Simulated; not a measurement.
# 1T-SnS₂ 3 layers: how its atoms lie

1T-SnS₂ 3 layers; a = 3.668 Å in the plane. Cell and atoms were relaxed with PBE with D3(BJ) dispersion.

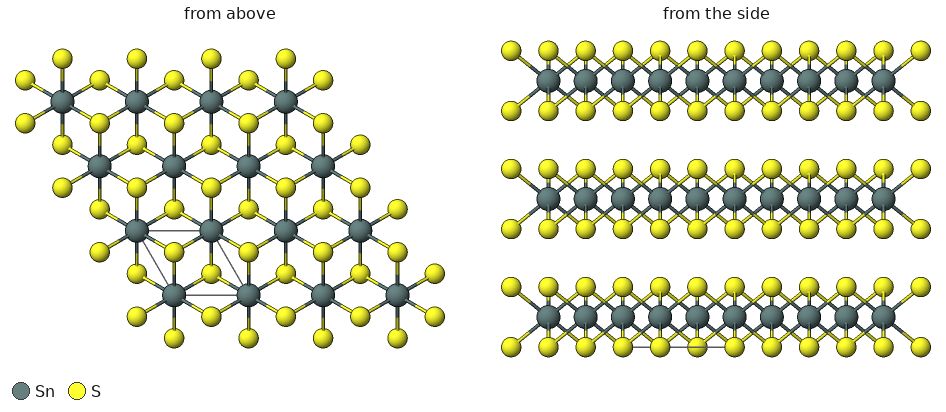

Three layers lie on one another. The gap between them, from the highest nuclei of one to the lowest of the next, measures 2.86 Å, and no bonds cross it. The closest atoms on its two sides are 3.55 Å apart. Around each Sn lie six S, at the corners of a regular octahedron, 2.58 Å away. Seen from above, the upper and lower neighbours of Sn show at different places, turned by about 60°, which tells the octahedron from a prism.

Cost of the run (cell relaxation, PBE-D3(BJ), SnS2, 9 atoms, k-mesh 12×12×1, cutoff 420 eV): 2.1 min of wall time on 4 threads of Intel Xeon Platinum 8375C at 2.90GHz (Ice Lake), shared host.
